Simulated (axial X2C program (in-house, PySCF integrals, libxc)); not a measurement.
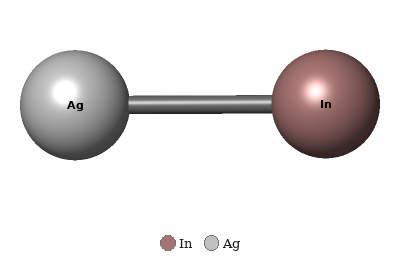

The molecule at the reference distance of 2.725 Å.

**Relativistic diatomic calculation, with input and output: InAg**

System: InAg, single determinant with M_S = 0 and |Λ| = 0.
Method: PBE0, spin-free X2C-1e, In dyall-cv3z, Ag dyall-cv3z (cores contracted) (axial X2C program (in-house, PySCF integrals, libxc)).

**Input**
```
{"zs": [49, 47], "q": 0, "bas": ["dyall-cv3z", "dyall-cv3z"], "levels": ["PBE0", "HF", "M06"], "cc": true, "r0": 2.7, "thr": -1.0, "nmax": 90, "npts": 10, "nst": 2, "ntry": 6}
```

The line is the task of a batch: nuclear charges, charge, bases, the levels to run, a first guess of the distance and further settings. This report covers PBE0 without spin-orbit coupling. The log is that of the reference distance 2.725 Å.

Launched within a batch (the task file carries these settings):
```bash
python <driver script> task.json out
```

**The program's output**
```
spin-free X2C-1e  PBE0
basis functions 279  fitting functions 1309  grid points 5802
iter        total energy     max residual
   1     -11195.481758681     4.19e+00
   2     -11195.855408963     5.52e-02
   3     -11195.855877113     9.47e-03
   4     -11195.856592225     1.67e-02
   5     -11195.856652466     2.56e-03
   6     -11195.856710820     4.48e-03
   7     -11195.856718228     1.76e-03
   8     -11195.856719380     2.14e-04
   9     -11195.856719518     3.49e-04
  10     -11195.856719569     2.17e-05
  11     -11195.856719570     6.72e-06
converged
one-electron -16318.77014736  Coulomb 4987.03612500  exact exchange -76.66684023  xc functional -234.68342275  nuclear repulsion 447.22756578
```

**The points of the curve**

| R (Å) | E (hartree) | dipole (D; origin at the first atom, positive when the second is positive) | highest filled (eV) | lowest empty (eV) |
| --- | --- | --- | --- | --- |
| 2.562 | −11195.854408 | −0.86 | −4.78 | −2.00 |
| 2.643 | −11195.856276 | −1.04 | −4.76 | −2.00 |
| 2.725 | −11195.856720 | −1.24 | −4.74 | −2.00 |
| 2.820 | −11195.855949 | −1.48 | −4.71 | −2.01 |
| 2.916 | −11195.854187 | −1.73 | −4.67 | −2.02 |

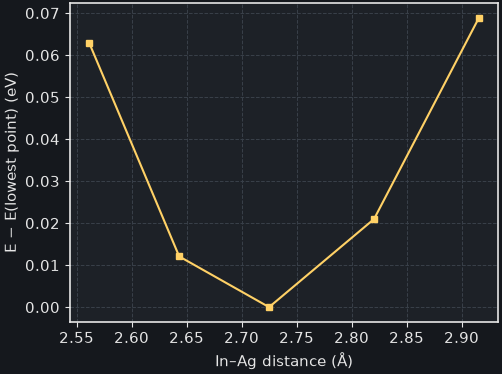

Energy at 5 bond lengths, for one set of occupations held fixed; the line joins the points. A polynomial of degree 3 through 5 points gives rₑ = 2.715 Å, ωₑ = 146.8 cm⁻¹ and Bₑ = 0.04129 cm⁻¹. The minimum lies 1.77 eV below In + Ag, each computed as one determinant at the same level.

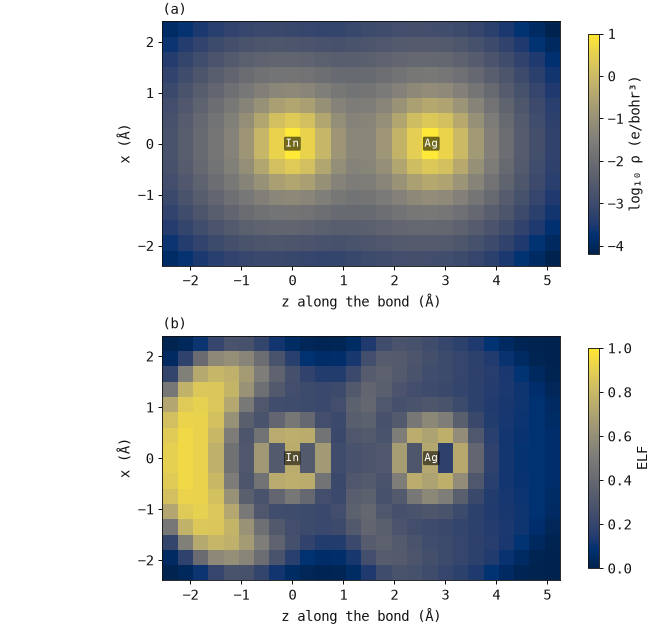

(a) electron density on a logarithmic scale; (b) electron localisation function, in a plane that holds the axis, at 2.73 Å, on points 0.3 Å apart (one half computed, the other mirrored); the structure near the nuclei is finer than these points.

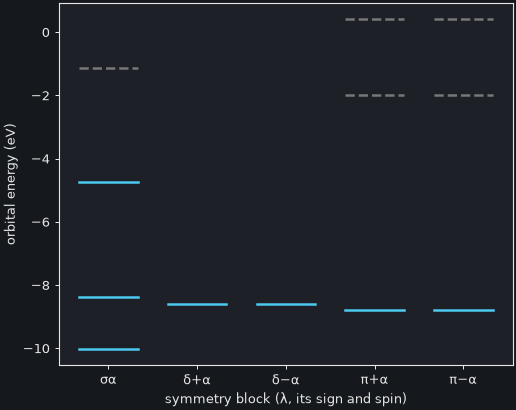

Orbital energies near the frontier at 2.73 Å, filled (solid) and empty (dashed); a label such as π−α means λ = −1 and α spin, and the β levels equal the α ones. The highest filled orbital (σα; 49 % In p, 43 % Ag s) lies at −4.74 eV, the lowest empty one (π+α; 82 % In p, 15 % Ag p) at −2.00 eV.

**Summary**

- outcome: converged
- bond length rₑ: 2.715 Å
- ωₑ: 146.8 cm⁻¹
- energy at the minimum: −11195.85673 hartree
- depth below the fragments: 1.77 eV
- hardware: 1 thread of Intel Xeon @ 2.60GHz (Ice Lake), 24 GiB of memory available, shared host
- wall time: 9.6 s
- peak memory: 0.92 GiB

**Notes**

To bear in mind: 5 of the 10 points asked for were kept.
